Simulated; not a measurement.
**Nb2C3: from a guess to a relaxed structure**

Aim: relax a trial structure of Nb2C3 and see where it ends.

Program: an electronic-structure code. Level of theory: DFT PBE, scalar-relativistic, plane waves, PAW. These are calculated values, not measurements.

1 further run of the same task is left out (it didn't finish).

### Step 1. The system as given

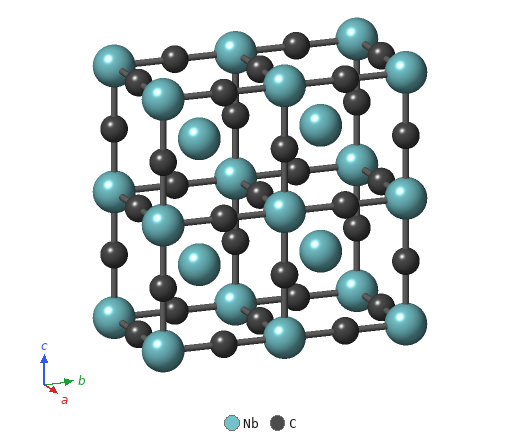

The starting structure, seen slightly off an axis (niobium teal, carbon dark grey). 1×2×2 cells are drawn. Atoms on the faces are drawn again on the opposite ones.

As a file:

```
Nb C
1.0
     3.95743    0.00000    0.00000
     0.00000    3.95743    0.00000
     0.00000    0.00000    3.95743
Nb C
2 3
Cartesian
  1.9787 1.9787 1.9787
  0.0000 0.0000 0.0000
  1.9787 0.0000 0.0000
  0.0000 1.9787 0.0000
  0.0000 0.0000 1.9787
```

A structure generator made this guess: random cell by space group and Wyckoff sites (Pm-3m, No. 221). Its size is a rough estimate.

### Step 2. Probe: one point on a coarse mesh

Input file input.yaml:

```yaml
crystal:
  lattice:
    - [3.95743337, 0.0, 0.0]
    - [0.0, 3.95743337, 0.0]
    - [0.0, 0.0, 3.95743337]
  atoms:
    - { symbol: Nb, position: [0.5, 0.5, 0.5] }
    - { symbol: Nb, position: [0.0, 0.0, 0.0] }
    - { symbol: C, position: [0.5, 0.0, 0.0] }
    - { symbol: C, position: [0.0, 0.5, 0.0] }
    - { symbol: C, position: [0.0, 0.0, 0.5] }
basis:
  ecutwfc: 420
kpoints:
  mp_grid: { grid: [4, 4, 4] }
hamiltonian:
  xc: pbe
scf:
  occupations: { method: gaussian, width: 0.1 }
  lower_state_search: "off"
output:
  forces: true
  stress: true
  eigenvalues: true
```

The run is started by

```sh
> dft run input.yaml --threads 1 --pin off --max-ram 2048MiB --backend cpu --events-out ev --progress --plain --runs-dir out
```

Log:

```text
[... 32 lines left out ...]
SCF 1 converged in 6 iterations: F = -9848.541612 eV  dr2 = 6.13e-8
SCF converged after 6 iterations
Free energy (F): -9848.541612 eV
Harris-Foulkes:  -9848.541612 eV  (|F-HF|=1.76e-9)
Internal energy: -9848.517317 eV  (E = F + TS)
E sigma→0 (E₀):  -9848.529465 eV
Entropy (-TS):   -0.024296 eV (-4.859 meV/atom)
Fermi energy:    13.640909 eV
--- Per-component energies (eV) ---
  E_band       = -185.679798
  E_kinetic    = 1045.013603
  E_local      = -1897.972895  (includes V_loc(G=0)·N_el)
  E_nonlocal   = 322.359237
  E_hartree    = 588.299903
  E_xc         = -492.500528
  E_vxc        = -600.768293  (∫ρ·V_xc dr)
  E_paw        = -6441.225300  (= ΣΔE_a)
  E_vpaw       = -230.914783  (= ΣTr[D̂ρ^β])
  E_aug_tail   = 0.000021  (compensation charges beyond the density's cutoff)
  E_ewald      = -2972.491359
  E_smearing   = -0.024296  (= −TS)
  E_closure    = 0.000000  (closes the sum)
  Σ components = -9848.541612   (vs F -9848.541612, Δ=0.00e0)
--- Forces (eV/Å), atoms counted from 1 ---
  atom   1  Nb     0.00000000    -0.00000000    -0.00000000
  atom   2  Nb     0.00000000     0.00000000     0.00000000
  atom   3  C     -0.00000000    -0.00000000    -0.00000000
  atom   4  C      0.00000000     0.00000000    -0.00000000
  atom   5  C      0.00000000    -0.00000000     0.00000000
  max |Σ_I F_I| component: 5.50e-29 eV/Å
--- Stress (GPa, compression-positive) ---
       10.539890      -0.000000       0.000000
        0.000000      10.539890      -0.000000
        0.000000      -0.000000      10.539890
  P = ⅓ Tr σ = 10.5399 GPa (105.399 kbar)
--- Band table (eV; the first three rows and the last of 10) ---
  k-point 0: bands = ["-42.7626", "-40.5534", "-18.6899", "-18.6899", "-18.6899", "-16.9889", "-16.9889", "-16.9889", "1.2289", "3.4439", "3.4439", "11.2768", "11.2768", "11.2768", "12.7626", "12.7626", "12.7626", "13.1589", "13.1589", "13.6449", "13.6449", "13.6449", "15.6029", "15.6029"]
  k-point 1: bands = ["-42.7619", "-40.5533", "-18.7044", "-18.6859", "-18.6859", "-17.0206", "-16.9884", "-16.9884", "1.7416", "3.5674", "3.7793", "10.1418", "10.7959", "10.7959", "11.2490", "11.2490", "11.3137", "13.0443", "13.0870", "13.9872", "15.1094", "15.2161", "15.2161", "15.6703"]
  k-point 2: bands = ["-42.7611", "-40.5532", "-18.7188", "-18.6819", "-18.6819", "-17.0519", "-16.9879", "-16.9879", "2.3357", "3.7022", "4.2404", "9.0149", "10.4039", "10.4039", "10.4653", "10.5879", "10.5879", "11.5825", "13.7467", "14.2883", "14.4553", "15.1770", "15.1770", "16.8174"]
  k-point 9: bands = ["-42.7585", "-40.5521", "-18.7112", "-18.7112", "-18.7112", "-17.0351", "-17.0351", "-17.0351", "4.9693", "4.9693", "4.9693", "8.0168", "8.0168", "8.0168", "8.9172", "8.9172", "9.6018", "14.4875", "14.4875", "14.7197", "14.7197", "14.7197", "15.9511", "15.9511"]
```

Run time: 1.1 s. Hardware: 1 thread of Arm Neoverse V1, shared host; peak memory 0.28 GiB.

Read-out: pressure 10.5 GPa, largest force 0.00 eV/Å, gap on this mesh none (metal). A guess like this is first relaxed loosely on the coarse mesh.

### Step 3. A loose first relaxation

Changes to input.yaml since step 2:

```diff
@@ -24 +24,6 @@
   eigenvalues: true
+relax:
+  adjacent_minimum: "off"
+  f_tol: 0.04
+  max_steps: 70
+  cell: { stress_tol: 0.4 }
```

The run is started by

```sh
> dft run input.yaml --threads 1 --pin off --max-ram 2048MiB --backend cpu --events-out ev --progress --plain --runs-dir out
```

Log:

```text
Warning: RAYON_NUM_THREADS=1 ignored (pool sized by the plan → 1); use --threads N
Engine: dft, aarch64-unknown-linux-gnu
Pseudopotentials: kind: paw
Pseudopotential: Nb, paw, valence charge 13, recommended cutoff 420 eV (normal), Nb.paw
Pseudopotential: C, paw, valence charge 4, recommended cutoff 420 eV (normal), C.paw
Functional definition: PBE
  parameter kappa = 0.804
  parameter beta = 0.06672455060314922
  exchange = pbe_x(kappa = kappa, mu = beta*pi^2/3)
  correlation = pbe_c(beta = beta)
Crystal: 5 atoms, lattice volume = 61.978 Å³
Basis set: ecut = 420 eV, 1213 PW (Γ), exchange–correlation on 54×54×54 points (8 copies of the dense FFT grid, shifted against one another)
Bands: 24, of which v1, the nominal top of the filled ones, is band 19 counted from 1 (18 counted from 0)
Symmetry: 48 space group operations
Space group: Pm-3m (ITA 221), of the structure as read, at distance tolerance 4.0e-5 Å
k-points: 10 of 64
Non-local potential: Nb, projectors of the file, l = 0: 3, l = 1: 2, l = 2: 2, l = 3: 1
Non-local potential: C, projectors of the file, l = 0: 2, l = 1: 2, l = 2: 1
PAW form: soft (Blöchl's): semilocal exchange-correlation on the pseudo side does not see the compensation charge
PAW one-centre angular grid: Nb, 590 points (default); XC on 64 Gauss nodes
PAW one-centre angular grid: C, 110 points (default); XC on 64 Gauss nodes
Initial density: superposition of atomic densities (neutral atoms: chi_scale 0, normalization atom), corrected by the library's trained network
Initial wavefunctions: pseudopotential atomic-orbital guess
Functional: x = pbe(κ = 0.804, μ = 0.2195149727645171), c = pbe(β = 0.06672455060314922)
SCF iter   1: F=—  HF=-9848.564319 eV  |F-HF|=—  |Δ(HF+E_count)|=         —  Δρ=1.31e-2  dr2=1.37e-1  ethr=1.77e-3  ⟨swp⟩=4.7  Hψ=1023  notcnv=0
preconditioner: auto → Resta (q_TF=auto, 2.515 Å⁻¹)  ε∞=14.0  [insulator: Δε(μ)=0.169 eV  Ē_g=6.128 eV  σ=0.100 eV  W_gap=0.53  n_scr=18 (ndim 8)  ℏωp=22.1 eV  f_vac=0.000  D(μ)=3.46/eV (n_scr^D=32)  ε∞_Penn≈14.0]
SCF iter   2: F=—  HF=-9848.542443 eV  |F-HF|=—  |Δ(HF+E_count)|=   2.19e-2  Δρ=4.56e-3  dr2=1.46e-2  ethr=3.60e-4  ⟨swp⟩=1.5  Hψ=334  notcnv=0
preconditioner: auto → Kerker (q_TF=auto, 2.515 Å⁻¹)  [metal: Δε(μ)=0.111 eV  Ē_g=6.104 eV  σ=0.100 eV  W_gap=0.46  n_scr=18 (ndim 8)  ℏωp=22.1 eV  f_vac=0.000  D(μ)=4.35/eV (n_scr^D=56)]
SCF iter   3: F=—  HF=-9848.541435 eV  |F-HF|=—  |Δ(HF+E_count)|=   1.01e-3  Δρ=1.08e-3  dr2=3.84e-4  ethr=3.83e-5  ⟨swp⟩=1.9  Hψ=287  notcnv=0
SCF iter   4: F=—  HF=-9848.541600 eV  |F-HF|=—  |Δ(HF+E_count)|=   1.65e-4  Δρ=2.83e-4  dr2=3.25e-5  ethr=1.01e-6  ⟨swp⟩=2.3  Hψ=343  notcnv=0
SCF iter   5: F=—  HF=-9848.541612 eV  |F-HF|=—  |Δ(HF+E_count)|=   1.19e-5  Δρ=4.91e-5  dr2=2.14e-6  ethr=8.55e-8  ⟨swp⟩=2.1  Hψ=317  notcnv=0
SCF iter   6: F=-9848.541612 eV  HF=-9848.541612 eV  |F-HF|=1.76e-9  |Δ(HF+E_count)|=   3.13e-7  Δρ=1.04e-5  dr2=6.13e-8  ethr=2.63e-10  ⟨swp⟩=5.2  Hψ=988  notcnv=0
SCF 1 converged in 6 iterations: F = -9848.541612 eV  dr2 = 6.13e-8
relax step   1: F+E_penalty+E_count = -9848.54161241 eV  Δ(F+E_penalty+E_count) = +0.000e0 eV  max|allowed force component| = 4.636e-29 eV/Å  Δτ_max = 0.0000 Å  P = +10.540 GPa  Ω = 61.978 Å³  (6 SCF iters, dr2 threshold 1.00e-7 eV, accepted)
Crystal: 5 atoms, lattice volume = 65.692 Å³
Basis set: ecut = 420 eV, 1309 PW (Γ), exchange–correlation on 54×54×54 points (8 copies of the dense FFT grid, shifted against one another)
Initial density: handed on by an earlier stage of this run
Initial wavefunctions: those handed on with the density
iter 1 solved again at ethr=2.99e-3 eV; its pass at ethr=3.10e-3 eV (dr2=1.14e0 eV) is discarded
SCF iter   1: F=—  HF=-9848.745409 eV  |F-HF|=—  |Δ(HF+E_count)|=         —  Δρ=2.75e-2  dr2=1.18e0  ethr=2.99e-3  ⟨swp⟩=1.0  Hψ=1335  notcnv=0
preconditioner: auto → Kerker (q_TF=auto, 2.490 Å⁻¹)  [metal: Δε(μ)=0.030 eV  Ē_g=5.740 eV  σ=0.100 eV  W_gap=0.17  n_scr=18 (ndim 8)  ℏωp=21.5 eV  f_vac=0.000  D(μ)=6.37/eV (n_scr^D=80)]
SCF iter   2: F=—  HF=-9848.671037 eV  |F-HF|=—  |Δ(HF+E_count)|=   7.44e-2  Δρ=1.25e-2  dr2=2.64e-1  ethr=2.99e-3  ⟨swp⟩=1.0  Hψ=240  notcnv=0
SCF iter   3: F=—  HF=-9848.649116 eV  |F-HF|=—  |Δ(HF+E_count)|=   2.19e-2  Δρ=2.15e-3  dr2=6.23e-3  ethr=6.94e-4  ⟨swp⟩=1.5  Hψ=245  notcnv=0
SCF iter   4: F=—  HF=-9848.648829 eV  |F-HF|=—  |Δ(HF+E_count)|=   2.87e-4  Δρ=5.11e-4  dr2=2.41e-4  ethr=1.64e-5  ⟨swp⟩=2.0  Hψ=276  notcnv=0
SCF iter   5: F=—  HF=-9848.648822 eV  |F-HF|=—  |Δ(HF+E_count)|=   6.70e-6  Δρ=8.62e-5  dr2=4.24e-6  ethr=6.34e-7  ⟨swp⟩=2.4  Hψ=328  notcnv=0
SCF iter   6: F=—  HF=-9848.648822 eV  |F-HF|=—  |Δ(HF+E_count)|=   3.12e-7  Δρ=2.15e-5  dr2=5.11e-7  ethr=1.32e-9  ⟨swp⟩=6.1  Hψ=1126  notcnv=0
SCF iter   7: F=-9848.648822 eV  HF=-9848.648822 eV  |F-HF|=8.05e-9  |Δ(HF+E_count)|=   2.99e-8  Δρ=4.84e-6  dr2=2.44e-8  ethr=1.32e-9  ⟨swp⟩=3.1  Hψ=661  notcnv=0
SCF 2 converged in 7 iterations: F = -9848.648822 eV  dr2 = 2.44e-8
relax step   2: F+E_penalty+E_count = -9848.64882242 eV  Δ(F+E_penalty+E_count) = -1.072e-1 eV  max|allowed force component| = 8.572e-30 eV/Å  Δτ_max = 0.0000 Å  P = -0.324 GPa  Ω = 65.692 Å³  energy of the carried Pulay correction = -5.734e-3 eV  (7 SCF iters, dr2 threshold 5.00e-7 eV, accepted)
Initial wavefunctions: pseudopotential atomic-orbital guess (no wavefunctions were taken with the density)
iter 1 solved again at ethr=2.82e-7 eV; its pass at ethr=3.10e-3 eV (dr2=1.07e-4 eV) is discarded
SCF iter   1: F=—  HF=-9848.656102 eV  |F-HF|=—  |Δ(HF+E_count)|=         —  Δρ=2.60e-4  dr2=1.17e-5  ethr=2.82e-7  ⟨swp⟩=2.9  Hψ=1563  notcnv=0
preconditioner: auto → Kerker (q_TF=auto, 2.490 Å⁻¹)  [metal: Δε(μ)=0.093 eV  Ē_g=5.837 eV  σ=0.100 eV  W_gap=0.46  n_scr=18 (ndim 8)  ℏωp=21.5 eV  f_vac=0.000  D(μ)=4.95/eV (n_scr^D=56)]
SCF iter   2: F=—  HF=-9848.656077 eV  |F-HF|=—  |Δ(HF+E_count)|=   2.46e-5  Δρ=1.35e-4  dr2=1.94e-6  ethr=3.07e-8  ⟨swp⟩=2.3  Hψ=315  notcnv=0
SCF iter   3: F=—  HF=-9848.656080 eV  |F-HF|=—  |Δ(HF+E_count)|=   3.02e-6  Δρ=2.10e-5  dr2=4.87e-8  ethr=5.11e-9  ⟨swp⟩=2.0  Hψ=341  notcnv=0
iter 4 did not close the SCF: its close was put off for the readings that it lacked (scf_convergence_deferred on its scf_iter line)
SCF iter   4: F=-9848.656080 eV  HF=-9848.656080 eV  |F-HF|=3.98e-10  |Δ(HF+E_count)|=   1.31e-7  Δρ=1.78e-6  dr2=1.40e-9  ethr=1.28e-10  ⟨swp⟩=2.1  Hψ=345  notcnv=0
iter 5 did not close the SCF: its close was put off for the readings that it lacked (scf_convergence_deferred on its scf_iter line)
SCF iter   5: F=-9848.656080 eV  HF=-9848.656080 eV  |F-HF|=9.09e-12  |Δ(HF+E_count)|=  3.82e-10  Δρ=1.97e-7  dr2=1.62e-11  ethr=3.69e-12  ⟨swp⟩=2.2  Hψ=342  notcnv=0
SCF iter   6: F=-9848.656080 eV  HF=-9848.656080 eV  |F-HF|=0.00e0  |Δ(HF+E_count)|=  1.09e-11  Δρ=3.93e-8  dr2=9.85e-13  ethr=1.00e-12  ⟨swp⟩=1.6  Hψ=530  notcnv=0
SCF 3 converged in 6 iterations: F = -9848.656080 eV  dr2 = 9.85e-13
relax step   3: F+E_penalty+E_count = -9848.65608016 eV  Δ(F+E_penalty+E_count) = -7.258e-3 eV  max|allowed force component| = 5.197e-30 eV/Å  Δτ_max = 0.0000 Å  P = -0.175 GPa  Ω = 65.692 Å³  stress off target by 1.75e-1 GPa  SCF on the basis re-selected at this cell (its energy is not comparable with the rows above)  (6 SCF iters)
basis re-selected at this cell: Δ(F+E_penalty+E_count) = -7.258e-3 eV, ΔP = +0.149 GPa vs the last step (what re-selecting the basis moved, of the pressure what is left beyond the Pulay correction that the steps carried, after the strain that the cell walked since its last selection, with what the two solves' SCF thresholds leave and, on support functions, any second-order correction that the steps lacked; it is no measure of the basis error at this ecutwfc). This SCF's stress stands 1.75e-1 GPa from its target on what of the cell is left free (relax.cell.stress_tol is 4.00e-1 GPa) and its largest allowed force component is 5.20e-30 eV/Å (relax.f_tol is 4.00e-2 eV/Å): within both
SCF converged after 6 iterations
Free energy (F): -9848.656080 eV
Harris-Foulkes:  -9848.656080 eV  (|F-HF|=0.00e0)
Internal energy: -9848.631310 eV  (E = F + TS)
E sigma→0 (E₀):  -9848.643695 eV
Entropy (-TS):   -0.024770 eV (-4.954 meV/atom)
Fermi energy:    12.672731 eV
--- Per-component energies (eV) ---
  E_band       = -220.011352
  E_kinetic    = 1036.207334
  E_local      = -1970.830037  (includes V_loc(G=0)·N_el)
  E_nonlocal   = 321.722704
  E_hartree    = 609.945355
  E_xc         = -489.673476
  E_vxc        = -596.978412  (∫ρ·V_xc dr)
  E_paw        = -6440.608850  (= ΣΔE_a)
  E_vpaw       = -230.023679  (= ΣTr[D̂ρ^β])
  E_aug_tail   = 0.000041  (compensation charges beyond the density's cutoff)
  E_ewald      = -2915.394381
  E_smearing   = -0.024770  (= −TS)
  E_closure    = 0.000000  (closes the sum)
  Σ components = -9848.656080   (vs F -9848.656080, Δ=0.00e0)
--- Forces (eV/Å), atoms counted from 1 ---
  atom   1  Nb     0.00000000     0.00000000     0.00000000
  atom   2  Nb    -0.00000000    -0.00000000     0.00000000
  atom   3  C     -0.00000000    -0.00000000     0.00000000
  atom   4  C     -0.00000000    -0.00000000     0.00000000
  atom   5  C      0.00000000    -0.00000000     0.00000000
  max |Σ_I F_I| component: 5.57e-30 eV/Å
--- Stress (GPa, compression-positive) ---
       -0.175039      -0.000000      -0.000000
        0.000000      -0.175039      -0.000000
       -0.000000      -0.000000      -0.175039
  P = ⅓ Tr σ = -0.1750 GPa (-1.750 kbar)
--- Band table (eV; the first three rows and the last of 10) ---
  k-point 0: bands = ["-43.7599", "-41.6456", "-19.6821", "-19.6821", "-19.6821", "-18.0003", "-18.0003", "-18.0003", "0.5424", "2.7057", "2.7057", "10.3586", "10.3586", "10.3586", "11.8988", "11.8988", "11.8988", "12.2276", "12.2276", "12.7635", "12.7635", "12.7635", "14.5143", "14.5143"]
  k-point 1: bands = ["-43.7594", "-41.6455", "-19.6934", "-19.6793", "-19.6793", "-18.0249", "-17.9995", "-17.9995", "1.0161", "2.8135", "2.9907", "9.2716", "9.9582", "9.9582", "10.4730", "10.4730", "10.5441", "12.0703", "12.1963", "12.9256", "14.0340", "14.0340", "14.0738", "14.6087"]
  k-point 2: bands = ["-43.7589", "-41.6454", "-19.7047", "-19.6765", "-19.6765", "-18.0493", "-17.9988", "-17.9988", "1.5713", "2.9302", "3.3592", "8.2400", "9.6734", "9.6734", "9.7572", "9.7861", "9.7861", "10.6421", "12.7756", "13.3570", "13.3799", "13.9787", "13.9787", "15.6419"]
  k-point 9: bands = ["-43.7570", "-41.6446", "-19.6990", "-19.6990", "-19.6990", "-18.0367", "-18.0367", "-18.0367", "4.0089", "4.0089", "4.0089", "7.3884", "7.3884", "7.3884", "8.1937", "8.1937", "8.6395", "13.4391", "13.4391", "13.5917", "13.5917", "13.5917", "14.9022", "14.9022"]
--- Relaxed structure (2 steps of the walk, 2 accepted, 1 SCFs on fresh bases) ---
  F+E_penalty+E_count = -9848.65608016 eV   max|allowed force component| = 5.197e-30 eV/Å   (the final SCF, on the basis selected at the relaxed cell)
  cell:  # Å, volume = 65.6917 Å³
    - [4.034938316578621, -5.115751414778595e-34, -8.9876730738071e-34]
    - [-5.115751414778595e-34, 4.034938316578621, 0.0]
    - [-8.9876730738071e-34, 0.0, 4.034938316578621]
  atoms:
    - { symbol: Nb, position: [0.5, 0.5, 0.5] }
    - { symbol: Nb, position: [2.433306848558812e-36, 5.069389267830859e-37, 6.843675511571659e-37] }
    - { symbol: C, position: [0.5, -5.069389267830854e-37, 5.06938926783342e-38] }
    - { symbol: C, position: [-1.0138778535660425e-37, 0.5, 5.069389267830858e-38] }
    - { symbol: C, position: [1.9263679217757587e-36, 5.069389267830859e-37, 0.5] }
```

Run time: 3.7 s. Hardware: 1 thread of Arm Neoverse V1, shared host; peak memory 0.3 GiB.

Relaxation path:

```
step  energy from step 1 (eV/cell)  largest force component (eV/Å)  pressure (GPa)  volume (Å³)
   1                        0.0000                          0.0000           10.54        61.98
   2                       -0.1072                          0.0000           -0.32        65.69
   3                       -0.1145                          0.0000           -0.18        65.69
```

Step 1 is the start. Step 3 repeats the geometry before it on a plane-wave basis chosen anew for that cell, so its energy need not be comparable with the rows above.

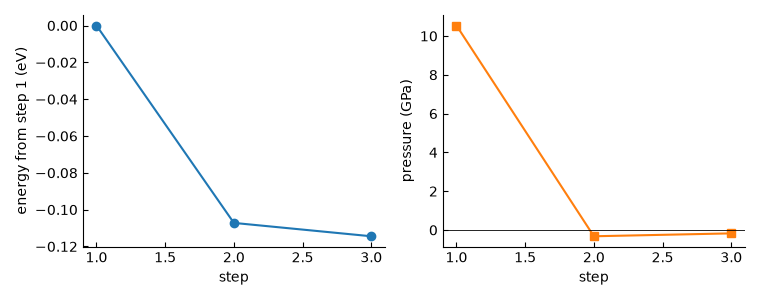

Energy and pressure along the relaxation.

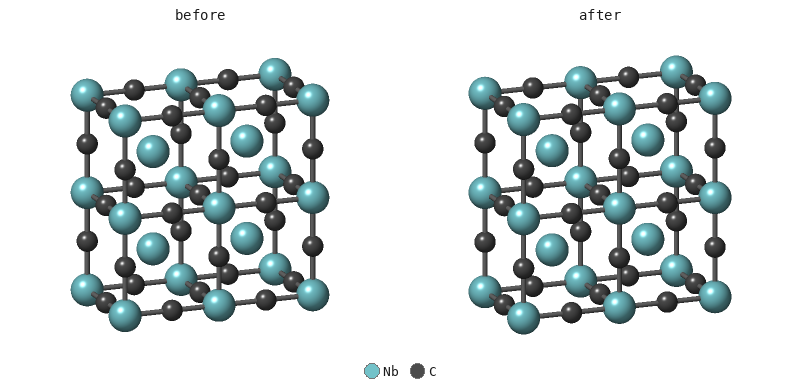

Before and after, at one scale. The change is too small to see at this scale.

|  | before | after | change |
| --- | --- | --- | --- |
| a (Å) | 3.957 | 4.035 | +2.0 % |
| b (Å) | 3.957 | 4.035 | +2.0 % |
| c (Å) | 3.957 | 4.035 | +2.0 % |
| volume (Å³/atom) | 12.40 | 13.14 | +6.0 % |
| shortest distance (Å) | 1.979 | 2.017 | +2.0 % |
| space group (0.01 Å) | Pm-3m | Pm-3m | same |

The run keeps the 48 symmetry operations of the start, so it could not have lowered the symmetry.

(Part 1 of 2 ends here.)
